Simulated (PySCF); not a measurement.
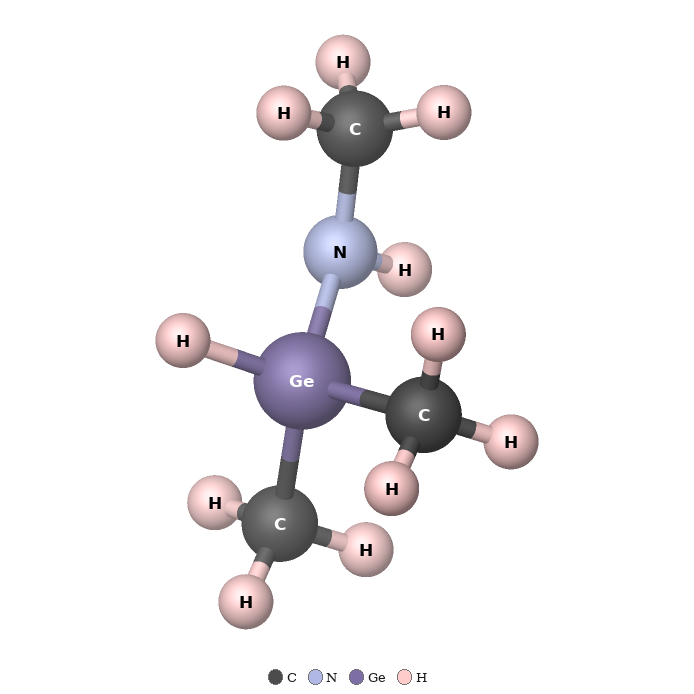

The geometry was computed by an optimisation with GFN2-xTB. No frequency run is at hand to confirm it as a minimum. Method: B3LYP/def2-SVPD, gas phase (PySCF 2.14.0). Excitations: vertical, linear response.

Computed properties:

The species is C3H11GeN (`C[NH][GeH]([CH3])[CH3]`).
- dipole moment: 1.05 D
- HOMO energy (Kohn–Sham orbital): −6.10 eV
- LUMO energy (Kohn–Sham orbital): 0.27 eV
- HOMO–LUMO gap: 6.36 eV
- mean static polarisability: 78.1 bohr³
- lowest vertical singlet excitation: 5.42 eV
- its oscillator strength: 0.013
- brightest of the 8 lowest singlets: 6.50 eV
- its oscillator strength: 0.03

The geometry is semi-empirical. Around Ge such bond lengths and angles can be off by a tenth of an ångström or more and by several degrees, and values that hang on the shape move with them.

Timing: the TDDFT B3LYP/def2-SVPD run behind this (16 atoms in its input) took 63 s of wall time on one thread of Arm Neoverse N1, with a peak memory of 0.77 GiB. The host was shared with other jobs.
